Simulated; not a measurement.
# Ti2Se: a trial structure relaxed

Where does Ti2Se go from the start given, anti-CaC2 type (I4/mmm, No. 139)?

Method: DFT PBE, scalar-relativistic, plane waves, PAW.

### Step 1. The starting structure

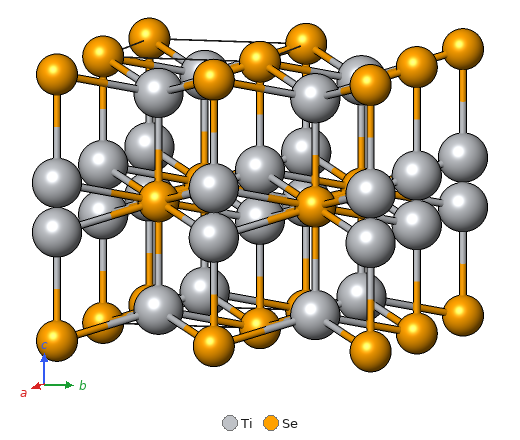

Start, viewed slightly off an axis; titanium light grey, selenium orange. 2×2×1 cells are drawn. Atoms on the faces are drawn again on the opposite ones. The cell drawn here is the conventional one.

As a file:

```
CELL_PARAMETERS angstrom
-2.06918 2.06918 3.39367
2.06918 -2.06918 3.39367
2.06918 2.06918 -3.39367
ATOMIC_POSITIONS crystal
Ti 0.59300 0.59300 0.00000
Ti 0.40700 0.40700 0.00000
Se 0.00000 0.00000 0.00000
```

### Step 2. Probe: one point at the start

Input file input.yaml:

```yaml
crystal:
  lattice:
    - [-2.0691811304, 2.0691811304, 3.3936698231]
    - [2.0691811304, -2.0691811304, 3.3936698231]
    - [2.0691811304, 2.0691811304, -3.3936698231]
  atoms:
    - { symbol: Ti, position: [0.593, 0.593, 0.0], spin: 1.0 }
    - { symbol: Ti, position: [0.407, 0.407, 0.0], spin: 1.0 }
    - { symbol: Se, position: [0.0, 0.0, 0.0] }
basis:
  ecutwfc: 420
kpoints:
  mp_grid: { grid: [6, 6, 6] }
hamiltonian:
  xc: pbe
scf:
  occupations: { method: gaussian, width: 0.1 }
  lower_state_search: "off"
output:
  forces: true
  stress: true
  eigenvalues: true
  populations: true
magnetization:
  spin_polarized: true
```

Started as:

```bash
> dft run input.yaml --threads 1 --pin off --max-ram 2560MiB --backend cpu --events-out ev --progress --plain --runs-dir out
```

Output, shortened:

```text
[...]
SCF converged after 17 iterations
Magnetization: -0.0000 μB (20.0000 up, 20.0000 down)
Absolute magnetization: 0.0000 μB (∫|ρ↑−ρ↓|, with the PAW one-centre terms)
Spin contamination: 0.0000 ħ² per cell (⟨S²⟩ above its minimum at these occupations)
Per-site moments (μB) at R_I (Å): [(-2.6257105050128987e-7, 0.5207586343546949), (-2.625710504693094e-7, 0.5207586343546949), (-7.839414280239239e-7, 1.1395094848514025)]
Free energy (F): -10444.061957 eV
[...]
E sigma→0 (E₀):  -10444.059413 eV
Entropy (-TS):   -0.005089 eV (-1.696 meV/atom)
Fermi energy:    10.792777 eV
[...]
--- Forces (eV/Å), atoms counted from 1 ---
  atom   1  Ti     0.00000000    -0.00000000   154.90686132
  atom   2  Ti     0.00000000     0.00000000  -154.90686132
  atom   3  Se    -0.00000000    -0.00000000     0.00000000
[...]
--- Stress (GPa, compression-positive) ---
      -10.280371      -0.000000       0.000000
       -0.000000     -10.280371      -0.000000
        0.000000       0.000000     544.816225
  P = ⅓ Tr σ = 174.7518 GPa (1747.518 kbar)
--- Band table (eV; the first three rows and the last of 60) ---
[... band rows left out ...]
[...]
--- Löwdin populations: 3 sites ---
  site symbol       q [e]    m [muB]
     0     Ti     11.6667    -0.0000
     1     Ti     11.6667    -0.0000
     2     Se     16.3647    -0.0000
  spilling = 0.007547 (of n_electrons = 40.000000)
```

Wall time 13 s (1 thread of Arm Neoverse V1, shared host); peak memory 0.38 GiB.

Site by site:

```tsv
atom	Löwdin electrons
Ti1	11.67
Ti2	11.67
Se3	16.36
```

The Löwdin counts miss 0.30 of the 40 electrons, which the atomic orbitals do not span, so they are no charges.

Read-out: pressure 174.8 GPa, largest force 154.91 eV/Å, gap on this mesh none (metal). Stress or forces are large, so a loose relaxation on a coarse mesh comes first.

(Part 1 of 3 ends here.)
